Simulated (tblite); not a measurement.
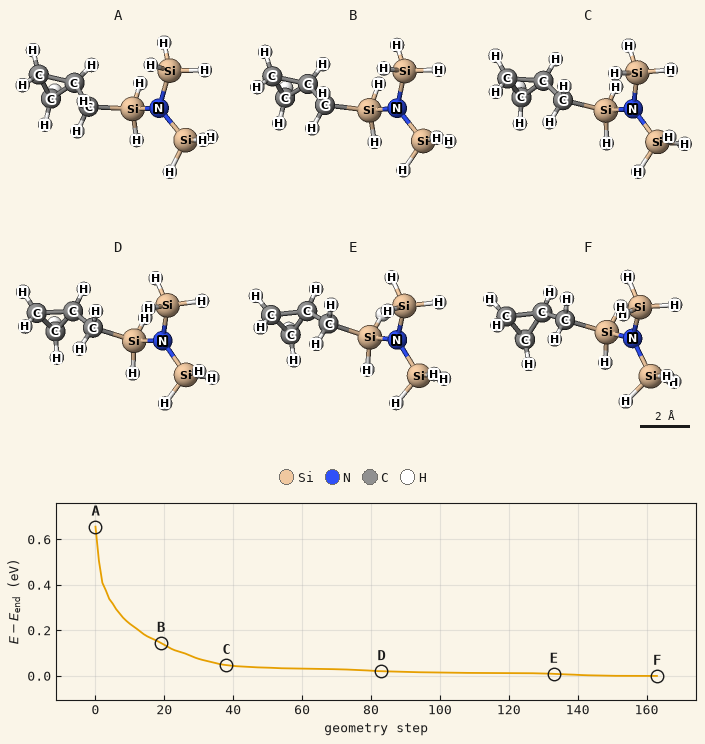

Frames of a relaxation of C$_{4}$H$_{15}$NSi$_{3}$, marked on the history of the run. The picture is a ball-and-stick view, seen at a tilt.

The calculation used GFN2-xTB geometry optimisation, gas phase in tblite 0.8.0. 

**What happens along the run?**

The energy falls by 0.656 eV in 163 geometry steps. The largest move after the best rigid fit is that of an H atom, 1.58 Å. By element the largest moves are H 1.58 Å, C 0.82 Å, Si 0.45 Å, N 0.24 Å. Some distances before and after: C–H 1.118 → 1.080 Å, H–Si 1.498 → 1.464 Å, C–C 1.524 → 1.497 Å, C–Si 1.874 → 1.900 Å. Among the angles between lasting bonds that change: Si–C–C 104.5° → 111.9°, C–C–C 112.5° → 119.9°, N–Si–H 115.2° → 108.1°. Among other motions, torsion angles change about C–Si by about 45°, C–C by about 35°, N–Si by about 20°. The run took 2.9 s on 1 thread of Arm Neoverse N1, with other jobs on the host. From step 0 to 19: an H atom moves most (0.37 Å), energy −0.511 eV. From step 19 to 38: an H atom moves most (0.40 Å), energy −0.097 eV. From step 38 to 83: an H atom moves most (0.34 Å), energy −0.027 eV. From step 83 to 133: an H atom moves most (0.29 Å), energy −0.012 eV. From step 133 to 163: an H atom moves most (0.40 Å), energy −0.009 eV.
